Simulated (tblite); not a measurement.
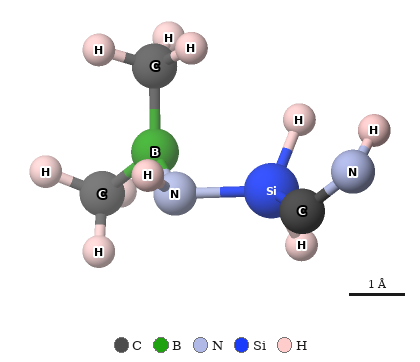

*The structure as given in the input (ball-and-stick view, seen at a tilt).*

# C$_{3}$H$_{10}$BN$_{2}$Si: geometry relaxation (part 1 of 3)

- system: C$_{3}$H$_{10}$BN$_{2}$Si, multiplicity 2
- method: GFN2-xTB geometry optimisation, gas phase (tblite 0.8.0)

It belongs to a series of runs on one base structure; here: H added to N.

**Output**
```
step      E/eV     max force
  0    -549.86511    4.550
  1    -550.07993    5.669
  2    -550.31172    1.258
  3    -550.37424    0.843
  4    -550.44393    0.486
  5    -550.46908    0.465
  6    -550.51344    0.572
  7    -550.55903    0.759
  8    -550.61404    0.627
  9    -550.65663    0.462
 10    -550.69413    0.416
 11    -550.72761    0.585
 12    -550.75920    0.555
 13    -550.78114    0.375
 14    -550.79673    0.307
 15    -550.81062    0.337
 16    -550.82497    0.435
 17    -550.83790    0.361
 18    -550.84781    0.231
 19    -550.85592    0.267
 20    -550.86359    0.340
 21    -550.87109    0.276
 22    -550.87911    0.182
 23    -550.88733    0.234
 24    -550.89852    0.270
 25    -550.90801    0.279
 26    -550.91531    0.205
 27    -550.92205    0.256
 28    -550.92943    0.267
 29    -550.93659    0.223
 30    -550.94291    0.229
 31    -550.94925    0.195
 32    -550.95756    0.328
 33    -550.96654    0.381
 34    -550.97949    0.310
 35    -550.99201    0.260
 36    -551.00370    0.327
 37    -551.01664    0.506
 38    -551.04679    0.674
 39    -551.08714    0.599
 40    -551.10566    0.753
 41    -551.12604    0.689
 42    -551.15446    0.510
 43    -551.17741    0.429
 44    -551.22196    0.532
 45    -551.27694    0.493
 46    -551.31308    0.506
 47    -551.34723    0.629
 48    -551.37475    0.539
 49    -551.40360    0.408
 50    -551.42847    0.408
 51    -551.45313    0.457
 52    -551.46736    0.324
 53    -551.49217    0.348
 54    -551.50757    0.527
 55    -551.52180    0.484
 56    -551.53278    0.246
 57    -551.54362    0.223
 58    -551.54962    0.225
 59    -551.55444    0.202
 60    -551.55759    0.169
 61    -551.56079    0.150
 62    -551.56542    0.211
 63    -551.56810    0.190
 64    -551.57013    0.139
 65    -551.57139    0.167
 66    -551.57268    0.212
 67    -551.57394    0.189
 68    -551.57496    0.102
 69    -551.57569    0.059
 70    -551.57638    0.070
 71    -551.57709    0.104
 72    -551.57770    0.082
 73    -551.57822    0.062
 74    -551.57881    0.069
 75    -551.57966    0.086
 76    -551.58077    0.094
 77    -551.58192    0.074
 78    -551.58284    0.073
 79    -551.58365    0.058
 80    -551.58439    0.059
 81    -551.58518    0.059
 82    -551.58590    0.060
 83    -551.58666    0.073
 84    -551.58749    0.125
 85    -551.58858    0.125
 86    -551.58959    0.129
 87    -551.59036    0.067
 88    -551.59087    0.064
 89    -551.59138    0.041
 90    -551.59189    0.057
 91    -551.59258    0.064
 92    -551.59347    0.072
 93    -551.59479    0.083
 94    -551.59584    0.074
 95    -551.59673    0.054
 96    -551.59720    0.086
 97    -551.59769    0.066
 98    -551.59826    0.047
 99    -551.59885    0.074
100    -551.59930    0.055
101    -551.59967    0.064
102    -551.60012    0.069
103    -551.60079    0.067
104    -551.60156    0.108
105    -551.60172    0.212
106    -551.60293    0.104
107    -551.60361    0.079
108    -551.60453    0.055
109    -551.60520    0.062
110    -551.60607    0.108
111    -551.60709    0.105
112    -551.60832    0.284
113    -551.60787    0.211
114    -551.61099    0.135
115    -551.61240    0.113
116    -551.61491    0.149
117    -551.61592    0.116
118    -551.61787    0.139
119    -551.62103    0.110
120    -551.62241    0.080
121    -551.62381    0.080
122    -551.62471    0.073
123    -551.62550    0.103
124    -551.62613    0.053
125    -551.62667    0.039
126    -551.62697    0.031
127    -551.62719    0.039
128    -551.62748    0.049
129    -551.62793    0.050
130    -551.62842    0.041
131    -551.62876    0.037
132    -551.62893    0.027
133    -551.62904    0.030
134    -551.62917    0.033
135    -551.62936    0.035
136    -551.62965    0.048
137    -551.63007    0.053
138    -551.63063    0.050
139    -551.63126    0.053
140    -551.63179    0.066
141    -551.63221    0.080
142    -551.63263    0.077
143    -551.63311    0.092
144    -551.63356    0.050
145    -551.63393    0.047
146    -551.63420    0.038
147    -551.63447    0.061
148    -551.63481    0.080
149    -551.63536    0.133
150    -551.63605    0.138
151    -551.63675    0.142
152    -551.63732    0.056
153    -551.63773    0.080
154    -551.63815    0.073
155    -551.63872    0.063
156    -551.63957    0.065
157    -551.64023    0.055
158    -551.64066    0.051
159    -551.64090    0.067
160    -551.64114    0.033
161    -551.64130    0.032
162    -551.64138    0.033
163    -551.64142    0.020
164    -551.64146    0.018
165    -551.64152    0.027
166    -551.64159    0.032
167    -551.64164    0.031
168    -551.64168    0.017
169    -551.64170    0.007
```

**Trajectory as extended XYZ (Å, eV, eV/Å), 28 of the 170 frames kept, from step=0 to step=169**
```
17
Properties=species:S:1:pos:R:3:forces:R:3 step=0 energy=-549.86511
C    -1.2476    1.3912    0.1824    0.3450   0.2620  -0.1490
B    -1.0525   -0.1540   -0.1206    0.2950  -0.6370   2.3450
C    -2.2703   -1.1084   -0.4517    0.1600  -0.4310   0.2660
N     0.1197   -0.8110    0.6031    0.5710   1.1840  -0.3850
Si    1.6133   -0.3911   -0.2631   -2.4380  -0.6740  -0.2780
C     3.1213   -0.6305    0.7395    3.4520   2.9380   0.3980
N     4.0280    0.2791    0.6895   -2.5770  -2.7400   0.1430
H    -1.9357    1.4745    1.0406    0.2120   0.0860  -0.4490
H    -0.2841    1.8604    0.4948   -0.8600  -0.1350  -0.3240
H    -1.6798    1.9487   -0.6652    0.1910  -0.0960   0.5190
H    -3.0688   -0.9251    0.3199    0.5630   0.0020  -1.1210
H    -2.6259   -1.0061   -1.4798   -0.3630   0.0630   0.4240
H    -1.9729   -2.1594   -0.3112   -0.1350   0.3440  -0.1680
H     0.1652   -0.5813    1.6224   -0.1340  -0.2240  -1.3390
H     1.5250    0.9876   -0.7776    0.1850   0.1660  -0.1020
H     1.6805   -1.2589   -1.4363    0.0580  -0.1320  -0.0410
H     3.8777    1.0963    0.1023    0.4760   0.0240   0.2610
17
Properties=species:S:1:pos:R:3:forces:R:3 step=6 energy=-550.51344
C    -1.2564    1.3807    0.1932   -0.1670   0.2000   0.1990
B    -1.1049   -0.1772    0.0700    0.4410  -0.0960  -0.3520
C    -2.2296   -1.1328   -0.4393   -0.3230  -0.0610   0.0930
N     0.1300   -0.7597    0.5803   -0.0020  -0.0030   0.1390
Si    1.5539   -0.4181   -0.3146   -0.2650  -0.0550  -0.1380
C     3.1039   -0.5567    0.7373   -0.1220  -0.0320  -0.0170
N     4.0166    0.2493    0.6911    0.1930   0.2120   0.1040
H    -1.9447    1.5150    1.0204   -0.2130   0.2910   0.2090
H    -0.3296    1.8778    0.4676    0.0190  -0.0110   0.0300
H    -1.6731    1.9279   -0.6439   -0.1280  -0.1580  -0.1690
H    -3.0631   -0.9233    0.2234   -0.3000  -0.1680   0.1990
H    -2.6439   -0.9752   -1.4281    0.2330   0.1230  -0.1950
H    -1.9742   -2.1823   -0.3353    0.0110  -0.0200  -0.0670
H     0.1822   -0.6016    1.5754    0.2550  -0.0750   0.0610
H     1.5549    0.9797   -0.7950    0.0320   0.0630  -0.2150
H     1.6774   -1.3066   -1.4625   -0.0470  -0.1300  -0.0380
H     3.9935    1.1154    0.1489    0.3820  -0.0780   0.1570
17
Properties=species:S:1:pos:R:3:forces:R:3 step=13 energy=-550.78114
C    -1.3473    1.3839    0.2730   -0.0020   0.1780   0.0300
B    -1.1306   -0.1838    0.1716   -0.1920   0.0330   0.1730
C    -2.2662   -1.1271   -0.3987   -0.0130  -0.1230   0.0050
N     0.1507   -0.7271    0.5837    0.1600  -0.0450  -0.1170
Si    1.5091   -0.4251   -0.4302    0.3020   0.2200  -0.0370
C     3.0385   -0.4288    0.6750    0.1380   0.0880   0.0310
N     4.0386    0.2551    0.7961   -0.0950  -0.1460   0.0760
H    -2.0340    1.7068    1.0521   -0.1370  -0.1840   0.0390
H    -0.4136    1.9019    0.4714    0.1190   0.0340   0.0300
H    -1.7400    1.7908   -0.6550   -0.0960  -0.0360  -0.0840
H    -3.1815   -1.0410    0.1912    0.0700   0.1530  -0.1130
H    -2.5222   -0.8825   -1.4279   -0.0640   0.1430   0.0380
H    -2.0055   -2.1792   -0.3949    0.1740  -0.1200   0.0450
H     0.3522   -0.6498    1.5694   -0.0150   0.0720  -0.0040
H     1.5706    0.9579   -0.9750   -0.2160  -0.1420  -0.2230
H     1.6247   -1.4233   -1.4962   -0.0680   0.0410   0.0770
H     4.3496    1.0834    0.2833   -0.0660  -0.1650   0.0340
17
Properties=species:S:1:pos:R:3:forces:R:3 step=19 energy=-550.85592
C    -1.3807    1.3948    0.3027    0.0050  -0.1620   0.0100
B    -1.1328   -0.1791    0.2213   -0.1510   0.0890  -0.0930
C    -2.2567   -1.1304   -0.3804    0.1220   0.0810   0.0480
N     0.1839   -0.6886    0.5516    0.0410   0.0080   0.0110
Si    1.5414   -0.3827   -0.4616    0.0100   0.0860  -0.0980
C     3.0423   -0.3997    0.6751   -0.2650  -0.0330   0.0020
N     4.0612    0.2297    0.8767   -0.0220  -0.1790  -0.0240
H    -2.0989    1.7035    1.0634    0.0740  -0.0880  -0.0440
H    -0.4414    1.9207    0.4869   -0.2200   0.0620   0.0000
H    -1.7862    1.7305   -0.6529    0.0510   0.0880   0.0940
H    -3.2018   -1.0451    0.1600    0.1480  -0.0100   0.0130
H    -2.4813   -0.8201   -1.4019    0.0470  -0.0830   0.0190
H    -1.9668   -2.1803   -0.3991   -0.0530   0.1080  -0.0110
H     0.4042   -0.6345    1.5319   -0.0050   0.0660   0.1560
H     1.4776    0.9274   -1.1567   -0.0240  -0.0590  -0.0330
H     1.5899   -1.4375   -1.4672    0.1140  -0.1050  -0.0570
H     4.4391    1.0035    0.3392    0.1260   0.1300   0.0060
17
Properties=species:S:1:pos:R:3:forces:R:3 step=25 energy=-550.90801
C    -1.4192    1.3881    0.3196   -0.0090   0.0770   0.0360
B    -1.1112   -0.1624    0.2272    0.0960   0.0590  -0.0390
C    -2.2154   -1.1148   -0.3726    0.0520  -0.0240  -0.0500
N     0.2201   -0.6339    0.5529   -0.1310   0.0550   0.0240
Si    1.5361   -0.3487   -0.5241   -0.2300  -0.1580   0.0100
C     2.9746   -0.3653    0.6701    0.0650  -0.0690  -0.1860
N     4.0491    0.1505    0.8862    0.0710   0.0320   0.1810
H    -2.1526    1.6344    1.0823   -0.0880  -0.0050   0.0190
H    -0.5300    1.9776    0.5207    0.0700   0.0540   0.0900
H    -1.8223    1.7349   -0.6289   -0.1070   0.0430  -0.0040
H    -3.1556   -1.0341    0.1677   -0.0160   0.0230   0.0270
H    -2.4270   -0.8040   -1.3934   -0.0480  -0.0390  -0.0700
H    -1.9326   -2.1598   -0.3978    0.0440  -0.1110   0.0050
H     0.4335   -0.5744    1.5388    0.0980   0.0860  -0.1000
H     1.3827    0.8835   -1.3356    0.0290  -0.0470   0.0430
H     1.6364   -1.4832   -1.4541    0.0900   0.0380   0.0590
H     4.5267    0.9237    0.4300    0.0140  -0.0140  -0.0470
17
Properties=species:S:1:pos:R:3:forces:R:3 step=31 energy=-550.94925
C    -1.4574    1.4163    0.3425   -0.0900  -0.0060   0.0390
B    -1.1039   -0.1201    0.2079    0.1560  -0.0960   0.0680
C    -2.1709   -1.1125   -0.3931   -0.0610   0.0320  -0.0450
N     0.2140   -0.5873    0.5625    0.1450   0.0230  -0.0600
Si    1.5026   -0.3673   -0.5639    0.1550  -0.0850  -0.0230
C     2.9639   -0.3670    0.5926    0.0960   0.0230   0.1040
N     4.0325    0.0990    0.9267   -0.0030   0.0390  -0.1810
H    -2.2183    1.5733    1.1011   -0.0590   0.0990   0.1010
H    -0.5986    2.0404    0.5865   -0.0760  -0.0320   0.0230
H    -1.8849    1.7775   -0.5904   -0.0030   0.0740  -0.0090
H    -3.0942   -1.0161    0.1732   -0.1110  -0.0560  -0.0070
H    -2.4149   -0.8312   -1.4143   -0.0370  -0.0410  -0.0880
H    -1.8867   -2.1613   -0.3913    0.0850   0.0620   0.0050
H     0.4943   -0.4666    1.5261   -0.0520   0.1500  -0.0800
H     1.3184    0.8183   -1.4364    0.0040  -0.0460   0.0640
H     1.7157   -1.5281   -1.4325   -0.0760  -0.0690   0.0010
H     4.5813    0.8447    0.4918   -0.0730  -0.0710   0.0890
17
Properties=species:S:1:pos:R:3:forces:R:3 step=38 energy=-551.04679
C    -1.6210    1.4555    0.4728    0.0550   0.0020   0.0660
B    -1.0705   -0.0307    0.1953   -0.6370   0.1830  -0.1220
C    -2.0925   -1.0777   -0.4505    0.0400  -0.1220   0.0780
N     0.2743   -0.3985    0.4933   -0.1580   0.1030   0.0830
Si    1.5446   -0.4791   -0.6818    0.1740   0.2610   0.2250
C     2.9981   -0.3824    0.4811    0.1450   0.0080   0.0640
N     4.0508   -0.0348    0.9735   -0.2630  -0.0860  -0.2080
H    -2.4265    1.5200    1.2126    0.1870  -0.1550  -0.1340
H    -0.8379    2.1490    0.7904   -0.0790  -0.1020   0.0070
H    -2.0433    1.8583   -0.4565    0.0980  -0.1410   0.1900
H    -3.0280   -1.0581    0.1245    0.2180   0.0220  -0.1750
H    -2.3752   -0.9030   -1.4948    0.1820   0.1200   0.2710
H    -1.7035   -2.0943   -0.3894   -0.0240   0.0370  -0.0800
H     0.6142   -0.0292    1.3713   -0.0240   0.1500  -0.0050
H     1.1962    0.5814   -1.6534    0.2570  -0.0290  -0.1340
H     1.7836   -1.7297   -1.3771   -0.0890  -0.2810  -0.0770
H     4.7298    0.6653    0.6776   -0.0810   0.0290  -0.0500
17
Properties=species:S:1:pos:R:3:forces:R:3 step=44 energy=-551.22196
C    -1.7535    1.4690    0.6082   -0.0110  -0.1080  -0.0830
B    -1.1033    0.0731    0.1741    0.0900   0.1900   0.1070
C    -1.9963   -1.0597   -0.4858    0.0270  -0.1090   0.0620
N     0.2795   -0.1112    0.3941    0.4080   0.2550   0.2260
Si    1.5635   -0.5685   -0.7134   -0.1700  -0.1370  -0.0550
C     3.0261   -0.4700    0.4216    0.1310   0.0780   0.1080
N     4.0715   -0.1765    0.9588   -0.2090   0.0040  -0.0600
H    -2.5725    1.3812    1.3174   -0.0320  -0.0630   0.0050
H    -1.0441    2.1902    1.0179   -0.0060  -0.1300  -0.0080
H    -2.1728    1.9150   -0.2945   -0.0640   0.0640   0.0540
H    -2.9406   -1.1162    0.0569    0.0130  -0.0800  -0.0600
H    -2.2614   -0.9160   -1.5342    0.1470   0.1370   0.0980
H    -1.5073   -2.0312   -0.4082   -0.0640   0.0370  -0.0640
H     0.6435    0.5011    1.1327   -0.1610  -0.2790  -0.3970
H     1.2427    0.3184   -1.8614    0.3110  -0.0340  -0.0540
H     1.7503   -1.9359   -1.2744   -0.2350   0.2590   0.2800
H     4.7677    0.5492    0.7793   -0.1780  -0.0840  -0.1580
17
Properties=species:S:1:pos:R:3:forces:R:3 step=50 energy=-551.42847
C    -1.8436    1.4246    0.7125    0.1040   0.0220  -0.0430
B    -1.1068    0.1079    0.2151    0.0000   0.0210   0.0090
C    -1.9230   -1.0633   -0.4615    0.0540  -0.0050  -0.1390
N     0.3014    0.1342    0.2586   -0.0960   0.0730   0.1520
Si    1.5572   -0.6046   -0.7004    0.1050   0.0120  -0.0640
C     3.0163   -0.5784    0.4448    0.0010   0.0740   0.1410
N     4.0672   -0.2326    0.9382   -0.0290   0.1990  -0.0720
H    -2.6613    1.2717    1.4096   -0.0320  -0.0540   0.0040
H    -1.1290    2.1090    1.1702   -0.1770   0.1340   0.0550
H    -2.2614    1.9246   -0.1654   -0.0120   0.0090   0.1490
H    -2.9188   -1.2383   -0.0553    0.1430   0.1080   0.1000
H    -2.0692   -0.7842   -1.5013   -0.0540  -0.0340  -0.1940
H    -1.3907   -2.0064   -0.4664    0.0710  -0.1370   0.0280
H     0.6133    0.9085    0.8409    0.2250  -0.2350  -0.2460
H     1.5891    0.1216   -1.9914    0.0380   0.1060   0.0490
H     1.4543   -2.0214   -1.0510   -0.1870  -0.0690   0.1280
H     4.6980    0.5392    0.6918   -0.1530  -0.2230  -0.0580
17
Properties=species:S:1:pos:R:3:forces:R:3 step=56 energy=-551.53278
C    -1.8776    1.4108    0.7792    0.0190   0.0020  -0.1250
B    -1.0785    0.1720    0.1784    0.1550  -0.1250   0.0260
C    -1.8366   -1.0476   -0.5095    0.0130   0.0870   0.1260
N     0.3263    0.2395    0.1724   -0.0620   0.0710  -0.1530
Si    1.5567   -0.6367   -0.7051   -0.0430   0.0280   0.0780
C     2.9662   -0.6318    0.5068   -0.2000  -0.1420  -0.0150
N     4.0314   -0.2560    0.9397   -0.0150   0.1630   0.0440
H    -2.6962    1.1401    1.4348   -0.0590  -0.1300   0.1150
H    -1.2505    2.1258    1.3074    0.0610  -0.0480   0.0820
H    -2.3308    1.9592   -0.0426   -0.0830   0.0560  -0.1350
H    -2.8082   -1.2411   -0.0585   -0.0390   0.1140  -0.0920
H    -1.9992   -0.7897   -1.5580   -0.0600  -0.1330   0.0690
H    -1.2958   -1.9923   -0.4810    0.1080   0.1580  -0.0530
H     0.6830    1.0776    0.6134    0.0630  -0.0590   0.0500
H     1.7400    0.0423   -2.0131   -0.0180  -0.0810   0.0880
H     1.2418   -2.0552   -0.8650   -0.0290   0.0320  -0.0650
H     4.6211    0.4950    0.5897    0.1900   0.0070  -0.0400
17
Properties=species:S:1:pos:R:3:forces:R:3 step=63 energy=-551.56810
C    -1.9001    1.4021    0.7920    0.0300  -0.0220  -0.0170
B    -1.0579    0.2165    0.1501   -0.0080  -0.0410  -0.0200
C    -1.8038   -1.0164   -0.5157    0.0280   0.0110   0.0030
N     0.3410    0.3093    0.1120   -0.0240  -0.0730  -0.0580
Si    1.5480   -0.6511   -0.7019    0.0540  -0.0150   0.0670
C     2.9362   -0.6596    0.5453   -0.1670   0.0900  -0.0080
N     3.9880   -0.2257    0.9571    0.0410  -0.0330   0.0350
H    -2.6980    1.0409    1.4388    0.0210   0.0320  -0.0340
H    -1.2968    2.1038    1.3659   -0.0100  -0.0070   0.0170
H    -2.3758    1.9709   -0.0076   -0.0450  -0.0030   0.0490
H    -2.7704   -1.2142   -0.0596   -0.0260   0.0260  -0.0120
H    -1.9857   -0.8176   -1.5712   -0.0200   0.0280  -0.0040
H    -1.2273   -1.9356   -0.4728    0.0330  -0.0160   0.0280
H     0.7226    1.1300    0.5588    0.0190   0.0570   0.0670
H     1.7604   -0.0238   -2.0218    0.0220  -0.0310  -0.0230
H     1.1738   -2.0559   -0.8264    0.0060  -0.0150  -0.0410
H     4.6389    0.4385    0.5458    0.0480   0.0120  -0.0500
17
Properties=species:S:1:pos:R:3:forces:R:3 step=69 energy=-551.57569
C    -1.9020    1.3990    0.7899   -0.0330   0.0000   0.0360
B    -1.0525    0.2241    0.1401   -0.0210   0.0550   0.0050
C    -1.7953   -1.0105   -0.5184   -0.0010   0.0210   0.0050
N     0.3450    0.3181    0.1031    0.0160  -0.0150  -0.0120
Si    1.5466   -0.6530   -0.7063   -0.0030   0.0220   0.0270
C     2.9049   -0.6170    0.5657   -0.0060   0.0100   0.0020
N     3.9727   -0.2117    0.9662    0.0100   0.0050   0.0240
H    -2.6952    1.0212    1.4310    0.0070  -0.0180   0.0450
H    -1.3076    2.0977    1.3773   -0.0140   0.0060  -0.0300
H    -2.4029    1.9710    0.0083    0.0450   0.0170   0.0010
H    -2.7630   -1.2000   -0.0606   -0.0150  -0.0100  -0.0090
H    -1.9817   -0.8104   -1.5730    0.0160  -0.0410  -0.0130
H    -1.2139   -1.9265   -0.4604   -0.0280  -0.0040  -0.0390
H     0.7348    1.1245    0.5745   -0.0400  -0.0160  -0.0150
H     1.7697   -0.0529   -2.0381    0.0110  -0.0090  -0.0020
H     1.1738   -2.0587   -0.8368    0.0340  -0.0050   0.0120
H     4.6596    0.3970    0.5263    0.0220  -0.0180  -0.0370
17
Properties=species:S:1:pos:R:3:forces:R:3 step=75 energy=-551.57966
C    -1.9088    1.4001    0.7999    0.0200  -0.0010  -0.0120
B    -1.0623    0.2297    0.1367    0.0060  -0.0320  -0.0240
C    -1.8007   -1.0068   -0.5248   -0.0320  -0.0360  -0.0280
N     0.3358    0.3175    0.0957    0.0060   0.0250   0.0120
Si    1.5490   -0.6515   -0.6981   -0.0400  -0.0020  -0.0370
C     2.8966   -0.5849    0.5804    0.0670  -0.0110   0.0520
N     3.9756   -0.1995    0.9726   -0.0130   0.0310  -0.0560
H    -2.6942    1.0193    1.4493   -0.0010   0.0150  -0.0090
H    -1.3123    2.1026    1.3781    0.0380  -0.0060   0.0370
H    -2.4034    1.9790    0.0202   -0.0460  -0.0190  -0.0010
H    -2.7714   -1.1981   -0.0721    0.0080  -0.0030  -0.0230
H    -1.9784   -0.8229   -1.5836   -0.0120   0.0350  -0.0120
H    -1.2201   -1.9243   -0.4684   -0.0090   0.0130   0.0340
H     0.7231    1.1197    0.5762   -0.0160  -0.0030  -0.0180
H     1.7857   -0.0706   -2.0375   -0.0040   0.0120   0.0210
H     1.1988   -2.0644   -0.8364    0.0280   0.0260   0.0540
H     4.6800    0.3669    0.5009    0.0010  -0.0430   0.0110
```

The GFN2-xTB geometry optimisation behind this (17 atoms in its input) took 1.1 s (wall time) on one thread of Arm Neoverse V2, with a peak memory of 0.18 GiB. The host was shared with other jobs, which can slow a run.
